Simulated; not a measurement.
**SiNH7ClF: molecular dynamics (part 2 of 5)**

Continued. System: SiNH7ClF. Method: RKS B3LYP-D4/def2-mTZVP. It belongs to a series of runs on one base structure; here: dynamics from the highest image of the converged band.

Geometry of the input (Å):
```
Si -1.2016  0.6335  -0.3666
Cl 0.9978  -1.8555  -1.4672
H  -1.0344  0.9343  -1.7967
H  -1.9757  1.7013  0.3047
H  -1.7839  -0.6861  -0.0968
H  0.7168  -0.3356  0.9465
N  0.4477  0.7058  0.4230
H  1.0700  -1.8604  -0.0278
F  1.0229  -1.4989  1.2515
H  0.5507  1.4589  1.1001
H  1.1895  0.8027  -0.2706
```

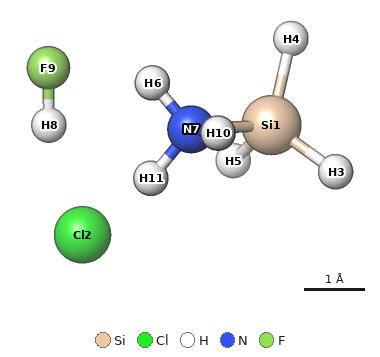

Fig. 1: The geometry at step 151 of the log (ball-and-stick view, seen at a tilt; atoms are numbered from 1 in the order of the input).

Output, continued
```
md step   102: t =    51.00 fs  T =   332.1 K  F+E_penalty+E_count = -24725.68791890 eV  E_kin = 0.386397 eV  conserved = -24725.30152155 eV  (30 SCF iters, 3 dispersion substeps)
md step   103: t =    51.50 fs  T =   338.5 K  F+E_penalty+E_count = -24725.69550203 eV  E_kin = 0.393747 eV  conserved = -24725.30175550 eV  (30 SCF iters, 3 dispersion substeps)
md step   104: t =    52.00 fs  T =   336.6 K  F+E_penalty+E_count = -24725.69335618 eV  E_kin = 0.391572 eV  conserved = -24725.30178388 eV  (31 SCF iters, 3 dispersion substeps)
md step   105: t =    52.50 fs  T =   326.0 K  F+E_penalty+E_count = -24725.68083785 eV  E_kin = 0.379230 eV  conserved = -24725.30160814 eV  (31 SCF iters, 3 dispersion substeps)
md step   106: t =    53.00 fs  T =   308.8 K  F+E_penalty+E_count = -24725.66052127 eV  E_kin = 0.359217 eV  conserved = -24725.30130447 eV  (26 SCF iters, 3 dispersion substeps)
md step   107: t =    53.50 fs  T =   288.9 K  F+E_penalty+E_count = -24725.63708188 eV  E_kin = 0.336111 eV  conserved = -24725.30097073 eV  (31 SCF iters, 3 dispersion substeps)
md step   108: t =    54.00 fs  T =   270.8 K  F+E_penalty+E_count = -24725.61577660 eV  E_kin = 0.315088 eV  conserved = -24725.30068897 eV  (31 SCF iters, 3 dispersion substeps)
md step   109: t =    54.50 fs  T =   258.4 K  F+E_penalty+E_count = -24725.60111201 eV  E_kin = 0.300598 eV  conserved = -24725.30051372 eV  (31 SCF iters, 3 dispersion substeps)
md step   110: t =    55.00 fs  T =   254.0 K  F+E_penalty+E_count = -24725.59592670 eV  E_kin = 0.295452 eV  conserved = -24725.30047461 eV  (31 SCF iters, 3 dispersion substeps)
md step   111: t =    55.50 fs  T =   258.1 K  F+E_penalty+E_count = -24725.60088198 eV  E_kin = 0.300301 eV  conserved = -24725.30058078 eV  (30 SCF iters, 3 dispersion substeps)
md step   112: t =    56.00 fs  T =   269.5 K  F+E_penalty+E_count = -24725.61431597 eV  E_kin = 0.313497 eV  conserved = -24725.30081866 eV  (31 SCF iters, 3 dispersion substeps)
md step   113: t =    56.50 fs  T =   284.8 K  F+E_penalty+E_count = -24725.63249627 eV  E_kin = 0.331352 eV  conserved = -24725.30114431 eV  (31 SCF iters, 3 dispersion substeps)
md step   114: t =    57.00 fs  T =   299.9 K  F+E_penalty+E_count = -24725.65036998 eV  E_kin = 0.348890 eV  conserved = -24725.30148030 eV  (31 SCF iters, 3 dispersion substeps)
md step   115: t =    57.50 fs  T =   310.4 K  F+E_penalty+E_count = -24725.66282151 eV  E_kin = 0.361089 eV  conserved = -24725.30173224 eV  (31 SCF iters, 3 dispersion substeps)
md step   116: t =    58.00 fs  T =   313.2 K  F+E_penalty+E_count = -24725.66615271 eV  E_kin = 0.364324 eV  conserved = -24725.30182909 eV  (30 SCF iters, 3 dispersion substeps)
md step   117: t =    58.50 fs  T =   307.2 K  F+E_penalty+E_count = -24725.65916504 eV  E_kin = 0.357400 eV  conserved = -24725.30176512 eV  (29 SCF iters, 3 dispersion substeps)
md step   118: t =    59.00 fs  T =   293.7 K  F+E_penalty+E_count = -24725.64324585 eV  E_kin = 0.341650 eV  conserved = -24725.30159613 eV  (28 SCF iters, 3 dispersion substeps)
md step   119: t =    59.50 fs  T =   275.2 K  F+E_penalty+E_count = -24725.62152958 eV  E_kin = 0.320151 eV  conserved = -24725.30137810 eV  (28 SCF iters, 3 dispersion substeps)
md step   120: t =    60.00 fs  T =   255.2 K  F+E_penalty+E_count = -24725.59801019 eV  E_kin = 0.296895 eV  conserved = -24725.30111564 eV  (28 SCF iters, 3 dispersion substeps)
md step   121: t =    60.50 fs  T =   237.7 K  F+E_penalty+E_count = -24725.57729963 eV  E_kin = 0.276492 eV  conserved = -24725.30080807 eV  (28 SCF iters, 3 dispersion substeps)
md step   122: t =    61.00 fs  T =   226.8 K  F+E_penalty+E_count = -24725.56440969 eV  E_kin = 0.263865 eV  conserved = -24725.30054515 eV  (29 SCF iters, 3 dispersion substeps)
md step   123: t =    61.50 fs  T =   226.0 K  F+E_penalty+E_count = -24725.56334608 eV  E_kin = 0.262863 eV  conserved = -24725.30048333 eV  (30 SCF iters, 3 dispersion substeps)
md step   124: t =    62.00 fs  T =   235.7 K  F+E_penalty+E_count = -24725.57491106 eV  E_kin = 0.274226 eV  conserved = -24725.30068489 eV  (27 SCF iters, 3 dispersion substeps)
md step   125: t =    62.50 fs  T =   253.5 K  F+E_penalty+E_count = -24725.59589329 eV  E_kin = 0.294865 eV  conserved = -24725.30102873 eV  (30 SCF iters, 3 dispersion substeps)
md step   126: t =    63.00 fs  T =   274.7 K  F+E_penalty+E_count = -24725.62084028 eV  E_kin = 0.319523 eV  conserved = -24725.30131767 eV  (30 SCF iters, 3 dispersion substeps)
md step   127: t =    63.50 fs  T =   295.3 K  F+E_penalty+E_count = -24725.64495247 eV  E_kin = 0.343512 eV  conserved = -24725.30144040 eV  (29 SCF iters, 3 dispersion substeps)
md step   128: t =    64.00 fs  T =   313.2 K  F+E_penalty+E_count = -24725.66582064 eV  E_kin = 0.364403 eV  conserved = -24725.30141722 eV  (29 SCF iters, 3 dispersion substeps)
md step   129: t =    64.50 fs  T =   328.3 K  F+E_penalty+E_count = -24725.68326022 eV  E_kin = 0.381923 eV  conserved = -24725.30133694 eV  (30 SCF iters, 3 dispersion substeps)
md step   130: t =    65.00 fs  T =   341.1 K  F+E_penalty+E_count = -24725.69806478 eV  E_kin = 0.396783 eV  conserved = -24725.30128217 eV  (29 SCF iters, 3 dispersion substeps)
md step   131: t =    65.50 fs  T =   352.0 K  F+E_penalty+E_count = -24725.71078265 eV  E_kin = 0.409493 eV  conserved = -24725.30129010 eV  (31 SCF iters, 3 dispersion substeps)
md step   132: t =    66.00 fs  T =   360.9 K  F+E_penalty+E_count = -24725.72114417 eV  E_kin = 0.419799 eV  conserved = -24725.30134545 eV  (31 SCF iters, 3 dispersion substeps)
md step   133: t =    66.50 fs  T =   367.0 K  F+E_penalty+E_count = -24725.72828309 eV  E_kin = 0.426893 eV  conserved = -24725.30139018 eV  (31 SCF iters, 3 dispersion substeps)
md step   134: t =    67.00 fs  T =   369.8 K  F+E_penalty+E_count = -24725.73159926 eV  E_kin = 0.430248 eV  conserved = -24725.30135156 eV  (31 SCF iters, 3 dispersion substeps)
md step   135: t =    67.50 fs  T =   370.2 K  F+E_penalty+E_count = -24725.73181978 eV  E_kin = 0.430630 eV  conserved = -24725.30119008 eV  (29 SCF iters, 3 dispersion substeps)
md step   136: t =    68.00 fs  T =   370.1 K  F+E_penalty+E_count = -24725.73151804 eV  E_kin = 0.430567 eV  conserved = -24725.30095151 eV  (31 SCF iters, 3 dispersion substeps)
md step   137: t =    68.50 fs  T =   372.7 K  F+E_penalty+E_count = -24725.73435454 eV  E_kin = 0.433582 eV  conserved = -24725.30077271 eV  (31 SCF iters, 3 dispersion substeps)
md step   138: t =    69.00 fs  T =   380.1 K  F+E_penalty+E_count = -24725.74301580 eV  E_kin = 0.442210 eV  conserved = -24725.30080603 eV  (30 SCF iters, 3 dispersion substeps)
md step   139: t =    69.50 fs  T =   391.9 K  F+E_penalty+E_count = -24725.75699691 eV  E_kin = 0.455896 eV  conserved = -24725.30110139 eV  (30 SCF iters, 3 dispersion substeps)
md step   140: t =    70.00 fs  T =   404.3 K  F+E_penalty+E_count = -24725.77193112 eV  E_kin = 0.470384 eV  conserved = -24725.30154730 eV  (29 SCF iters, 3 dispersion substeps)
md step   141: t =    70.50 fs  T =   412.1 K  F+E_penalty+E_count = -24725.78131027 eV  E_kin = 0.479389 eV  conserved = -24725.30192154 eV  (29 SCF iters, 3 dispersion substeps)
md step   142: t =    71.00 fs  T =   410.7 K  F+E_penalty+E_count = -24725.77984391 eV  E_kin = 0.477836 eV  conserved = -24725.30200835 eV  (29 SCF iters, 3 dispersion substeps)
md step   143: t =    71.50 fs  T =   399.7 K  F+E_penalty+E_count = -24725.76669384 eV  E_kin = 0.464980 eV  conserved = -24725.30171345 eV  (26 SCF iters, 3 dispersion substeps)
md step   144: t =    72.00 fs  T =   383.1 K  F+E_penalty+E_count = -24725.74678935 eV  E_kin = 0.445644 eV  conserved = -24725.30114553 eV  (29 SCF iters, 3 dispersion substeps)
md step   145: t =    72.50 fs  T =   368.3 K  F+E_penalty+E_count = -24725.72904230 eV  E_kin = 0.428439 eV  conserved = -24725.30060361 eV  (29 SCF iters, 3 dispersion substeps)
md step   146: t =    73.00 fs  T =   362.2 K  F+E_penalty+E_count = -24725.72179812 eV  E_kin = 0.421392 eV  conserved = -24725.30040614 eV  (29 SCF iters, 3 dispersion substeps)
md step   147: t =    73.50 fs  T =   367.4 K  F+E_penalty+E_count = -24725.72811473 eV  E_kin = 0.427463 eV  conserved = -24725.30065188 eV  (29 SCF iters, 3 dispersion substeps)
md step   148: t =    74.00 fs  T =   380.9 K  F+E_penalty+E_count = -24725.74427385 eV  E_kin = 0.443118 eV  conserved = -24725.30115570 eV  (29 SCF iters, 3 dispersion substeps)
md step   149: t =    74.50 fs  T =   396.1 K  F+E_penalty+E_count = -24725.76243470 eV  E_kin = 0.460804 eV  conserved = -24725.30163109 eV  (29 SCF iters, 3 dispersion substeps)
md step   150: t =    75.00 fs  T =   406.6 K  F+E_penalty+E_count = -24725.77490434 eV  E_kin = 0.473004 eV  conserved = -24725.30190074 eV  (29 SCF iters, 3 dispersion substeps)
md step   151: t =    75.50 fs  T =   408.4 K  F+E_penalty+E_count = -24725.77699040 eV  E_kin = 0.475050 eV  conserved = -24725.30194046 eV  (29 SCF iters, 3 dispersion substeps)
md step   152: t =    76.00 fs  T =   400.4 K  F+E_penalty+E_count = -24725.76763259 eV  E_kin = 0.465836 eV  conserved = -24725.30179636 eV  (29 SCF iters, 3 dispersion substeps)
md step   153: t =    76.50 fs  T =   384.5 K  F+E_penalty+E_count = -24725.74886119 eV  E_kin = 0.447350 eV  conserved = -24725.30151099 eV  (31 SCF iters, 3 dispersion substeps)
md step   154: t =    77.00 fs  T =   364.5 K  F+E_penalty+E_count = -24725.72511822 eV  E_kin = 0.423992 eV  conserved = -24725.30112614 eV  (31 SCF iters, 3 dispersion substeps)
md step   155: t =    77.50 fs  T =   345.3 K  F+E_penalty+E_count = -24725.70246785 eV  E_kin = 0.401740 eV  conserved = -24725.30072787 eV  (31 SCF iters, 3 dispersion substeps)
md step   156: t =    78.00 fs  T =   332.4 K  F+E_penalty+E_count = -24725.68713075 eV  E_kin = 0.386673 eV  conserved = -24725.30045778 eV  (30 SCF iters, 3 dispersion substeps)
md step   157: t =    78.50 fs  T =   329.1 K  F+E_penalty+E_count = -24725.68326970 eV  E_kin = 0.382824 eV  conserved = -24725.30044547 eV  (23 SCF iters, 3 dispersion substeps)
md step   158: t =    79.00 fs  T =   335.5 K  F+E_penalty+E_count = -24725.69104564 eV  E_kin = 0.390332 eV  conserved = -24725.30071322 eV  (31 SCF iters, 3 dispersion substeps)
md step   159: t =    79.50 fs  T =   348.3 K  F+E_penalty+E_count = -24725.70630691 eV  E_kin = 0.405152 eV  conserved = -24725.30115475 eV  (30 SCF iters, 3 dispersion substeps)
md step   160: t =    80.00 fs  T =   361.5 K  F+E_penalty+E_count = -24725.72220679 eV  E_kin = 0.420595 eV  conserved = -24725.30161223 eV  (30 SCF iters, 3 dispersion substeps)
md step   161: t =    80.50 fs  T =   369.4 K  F+E_penalty+E_count = -24725.73165435 eV  E_kin = 0.429690 eV  conserved = -24725.30196387 eV  (27 SCF iters, 3 dispersion substeps)
md step   162: t =    81.00 fs  T =   367.2 K  F+E_penalty+E_count = -24725.72931690 eV  E_kin = 0.427179 eV  conserved = -24725.30213819 eV  (29 SCF iters, 3 dispersion substeps)
md step   163: t =    81.50 fs  T =   353.1 K  F+E_penalty+E_count = -24725.71288209 eV  E_kin = 0.410810 eV  conserved = -24725.30207237 eV  (28 SCF iters, 3 dispersion substeps)
md step   164: t =    82.00 fs  T =   328.7 K  F+E_penalty+E_count = -24725.68407113 eV  E_kin = 0.382371 eV  conserved = -24725.30170031 eV  (28 SCF iters, 3 dispersion substeps)
md step   165: t =    82.50 fs  T =   299.5 K  F+E_penalty+E_count = -24725.64945696 eV  E_kin = 0.348417 eV  conserved = -24725.30104008 eV  (30 SCF iters, 3 dispersion substeps)
md step   166: t =    83.00 fs  T =   274.6 K  F+E_penalty+E_count = -24725.61982263 eV  E_kin = 0.319504 eV  conserved = -24725.30031897 eV  (30 SCF iters, 3 dispersion substeps)
md step   167: t =    83.50 fs  T =   263.5 K  F+E_penalty+E_count = -24725.60644999 eV  E_kin = 0.306511 eV  conserved = -24725.29993877 eV  (30 SCF iters, 3 dispersion substeps)
md step   168: t =    84.00 fs  T =   270.7 K  F+E_penalty+E_count = -24725.61511221 eV  E_kin = 0.314929 eV  conserved = -24725.30018274 eV  (29 SCF iters, 3 dispersion substeps)
md step   169: t =    84.50 fs  T =   293.2 K  F+E_penalty+E_count = -24725.64199715 eV  E_kin = 0.341057 eV  conserved = -24725.30094026 eV  (30 SCF iters, 3 dispersion substeps)
md step   170: t =    85.00 fs  T =   321.1 K  F+E_penalty+E_count = -24725.67536298 eV  E_kin = 0.373568 eV  conserved = -24725.30179540 eV  (30 SCF iters, 3 dispersion substeps)
md step   171: t =    85.50 fs  T =   343.3 K  F+E_penalty+E_count = -24725.70170440 eV  E_kin = 0.399344 eV  conserved = -24725.30236024 eV  (28 SCF iters, 3 dispersion substeps)
md step   172: t =    86.00 fs  T =   351.8 K  F+E_penalty+E_count = -24725.71173460 eV  E_kin = 0.409261 eV  conserved = -24725.30247338 eV  (28 SCF iters, 3 dispersion substeps)
md step   173: t =    86.50 fs  T =   344.7 K  F+E_penalty+E_count = -24725.70312174 eV  E_kin = 0.400946 eV  conserved = -24725.30217539 eV  (28 SCF iters, 3 dispersion substeps)
md step   174: t =    87.00 fs  T =   325.3 K  F+E_penalty+E_count = -24725.68005088 eV  E_kin = 0.378424 eV  conserved = -24725.30162647 eV  (29 SCF iters, 3 dispersion substeps)
md step   175: t =    87.50 fs  T =   300.6 K  F+E_penalty+E_count = -24725.65076279 eV  E_kin = 0.349711 eV  conserved = -24725.30105194 eV  (29 SCF iters, 3 dispersion substeps)
md step   176: t =    88.00 fs  T =   278.0 K  F+E_penalty+E_count = -24725.62402464 eV  E_kin = 0.323353 eV  conserved = -24725.30067132 eV  (29 SCF iters, 3 dispersion substeps)
md step   177: t =    88.50 fs  T =   262.3 K  F+E_penalty+E_count = -24725.60573567 eV  E_kin = 0.305143 eV  conserved = -24725.30059229 eV  (29 SCF iters, 3 dispersion substeps)
md step   178: t =    89.00 fs  T =   254.8 K  F+E_penalty+E_count = -24725.59723103 eV  E_kin = 0.296470 eV  conserved = -24725.30076055 eV  (30 SCF iters, 3 dispersion substeps)
md step   179: t =    89.50 fs  T =   253.6 K  F+E_penalty+E_count = -24725.59600060 eV  E_kin = 0.294971 eV  conserved = -24725.30102955 eV  (30 SCF iters, 3 dispersion substeps)
md step   180: t =    90.00 fs  T =   254.9 K  F+E_penalty+E_count = -24725.59784575 eV  E_kin = 0.296565 eV  conserved = -24725.30128063 eV  (27 SCF iters, 3 dispersion substeps)
md step   181: t =    90.50 fs  T =   255.5 K  F+E_penalty+E_count = -24725.59874884 eV  E_kin = 0.297272 eV  conserved = -24725.30147662 eV  (29 SCF iters, 3 dispersion substeps)
md step   182: t =    91.00 fs  T =   252.7 K  F+E_penalty+E_count = -24725.59562732 eV  E_kin = 0.294010 eV  conserved = -24725.30161726 eV  (29 SCF iters, 3 dispersion substeps)
md step   183: t =    91.50 fs  T =   244.9 K  F+E_penalty+E_count = -24725.58653580 eV  E_kin = 0.284874 eV  conserved = -24725.30166138 eV  (29 SCF iters, 3 dispersion substeps)
md step   184: t =    92.00 fs  T =   232.0 K  F+E_penalty+E_count = -24725.57137137 eV  E_kin = 0.269866 eV  conserved = -24725.30150528 eV  (28 SCF iters, 3 dispersion substeps)
md step   185: t =    92.50 fs  T =   216.8 K  F+E_penalty+E_count = -24725.55329937 eV  E_kin = 0.252220 eV  conserved = -24725.30107956 eV  (28 SCF iters, 3 dispersion substeps)
md step   186: t =    93.00 fs  T =   205.4 K  F+E_penalty+E_count = -24725.53945012 eV  E_kin = 0.238932 eV  conserved = -24725.30051862 eV  (28 SCF iters, 3 dispersion substeps)
md step   187: t =    93.50 fs  T =   204.9 K  F+E_penalty+E_count = -24725.53856711 eV  E_kin = 0.238367 eV  conserved = -24725.30020032 eV  (29 SCF iters, 3 dispersion substeps)
md step   188: t =    94.00 fs  T =   219.1 K  F+E_penalty+E_count = -24725.55534474 eV  E_kin = 0.254874 eV  conserved = -24725.30047104 eV  (29 SCF iters, 3 dispersion substeps)
md step   189: t =    94.50 fs  T =   244.3 K  F+E_penalty+E_count = -24725.58551171 eV  E_kin = 0.284240 eV  conserved = -24725.30127153 eV  (29 SCF iters, 3 dispersion substeps)
md step   190: t =    95.00 fs  T =   270.5 K  F+E_penalty+E_count = -24725.61683311 eV  E_kin = 0.314701 eV  conserved = -24725.30213207 eV  (29 SCF iters, 3 dispersion substeps)
md step   191: t =    95.50 fs  T =   286.7 K  F+E_penalty+E_count = -24725.63604761 eV  E_kin = 0.333487 eV  conserved = -24725.30256102 eV  (29 SCF iters, 3 dispersion substeps)
md step   192: t =    96.00 fs  T =   287.0 K  F+E_penalty+E_count = -24725.63626533 eV  E_kin = 0.333885 eV  conserved = -24725.30238026 eV  (29 SCF iters, 3 dispersion substeps)
md step   193: t =    96.50 fs  T =   273.4 K  F+E_penalty+E_count = -24725.61984688 eV  E_kin = 0.318088 eV  conserved = -24725.30175872 eV  (28 SCF iters, 3 dispersion substeps)
md step   194: t =    97.00 fs  T =   253.5 K  F+E_penalty+E_count = -24725.59600738 eV  E_kin = 0.294958 eV  conserved = -24725.30104970 eV  (28 SCF iters, 3 dispersion substeps)
md step   195: t =    97.50 fs  T =   236.3 K  F+E_penalty+E_count = -24725.57549642 eV  E_kin = 0.274919 eV  conserved = -24725.30057702 eV  (29 SCF iters, 3 dispersion substeps)
md step   196: t =    98.00 fs  T =   227.9 K  F+E_penalty+E_count = -24725.56562827 eV  E_kin = 0.265158 eV  conserved = -24725.30047044 eV  (30 SCF iters, 3 dispersion substeps)
md step   197: t =    98.50 fs  T =   230.0 K  F+E_penalty+E_count = -24725.56817760 eV  E_kin = 0.267533 eV  conserved = -24725.30064466 eV  (29 SCF iters, 3 dispersion substeps)
md step   198: t =    99.00 fs  T =   240.3 K  F+E_penalty+E_count = -24725.58050173 eV  E_kin = 0.279575 eV  conserved = -24725.30092702 eV  (30 SCF iters, 3 dispersion substeps)
md step   199: t =    99.50 fs  T =   255.2 K  F+E_penalty+E_count = -24725.59808050 eV  E_kin = 0.296876 eV  conserved = -24725.30120493 eV  (27 SCF iters, 3 dispersion substeps)
these checks for a lower state are left out or cut short: starts, cluster_reference, orbital_swaps, neighbouring_geometries, increment
1003 factors; integrals over basis functions are off by at most 8.7e-4 eV
mean field -24725.30843015 eV, -908.6383253921 hartree, gradient 2.7e-5 eV, S^2 0.000000; 0 other end points of the search recorded, 0 dependent functions left out
the calculation of the forces begins
reference -24725.30870086 eV, -908.6383353404 hartree; 27, 27 occupied and 76, 76 virtual orbitals, 1003 factors
1003 factors; integrals over basis functions are off by at most 8.7e-4 eV
mean field evaluation 1600: about -24725.3083 eV, gradient 3.3e-1 eV
mean field -24725.30843015 eV, -908.6383253921 hartree, gradient 2.7e-5 eV, S^2 0.000000; 1 other end points of the search recorded, 0 dependent functions left out
the calculation of the forces begins
reference -24725.30870086 eV, -908.6383353404 hartree; 27, 27 occupied and 76, 76 virtual orbitals, 1003 factors
md step   200: t =   100.00 fs  T =   270.6 K  F+E_penalty+E_count = -24725.61632185 eV  E_kin = 0.314854 eV  conserved = -24725.30146787 eV  (27 SCF iters, 3 dispersion substeps)
```

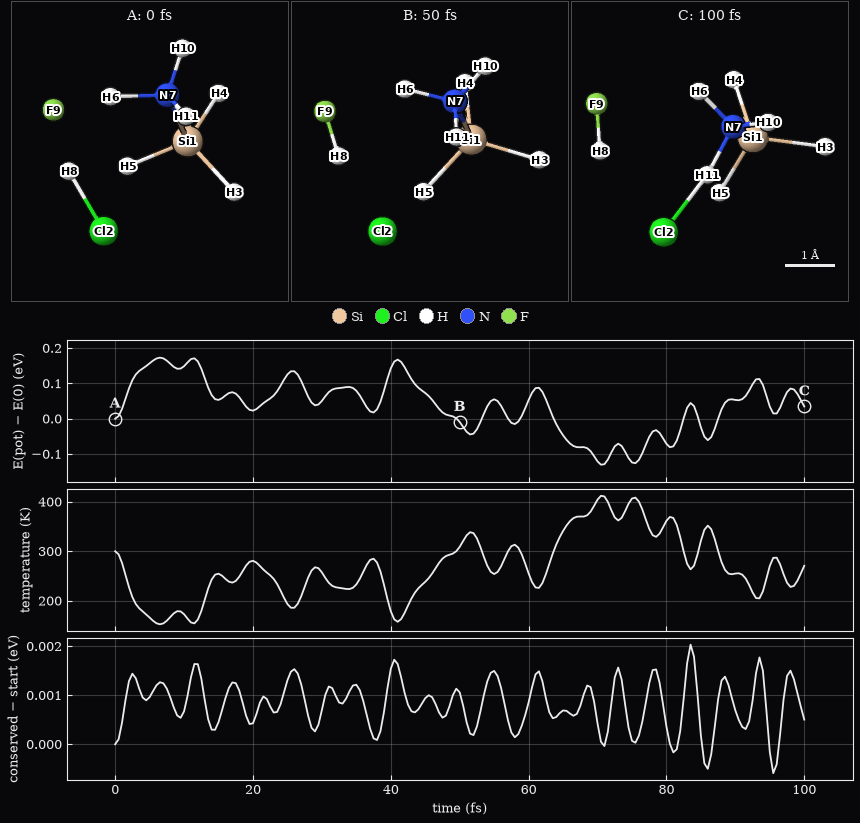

Fig. 2: Frames of the molecular dynamics (ball-and-stick, seen at a tilt) above the curves, on which the letters mark them. The trajectory kept here has 201 frames over 100 fs. The temperature starts at 300 K, ranges from 152 to 412 K and averages 309 K over the second half. The potential energy ends 0.035 eV above its first value. The conserved quantity stays within 0.0026 eV. After an unweighted best fit of the last frame on the first, the root-mean-square displacement is 0.91 Å.

The B3LYP-D4/def2-mTZVP dynamics run behind this (11 atoms in its input) took 8.5 min of wall time on 2 threads of Arm Neoverse V1, with a peak memory of 0.21 GiB. Launch command: `dft run input.yaml --threads 2 --pin off --max-ram 3072MiB --backend cpu --events-out ev --progress --plain --runs-dir out`. The host was shared, so the time is rough. The program was a development build.
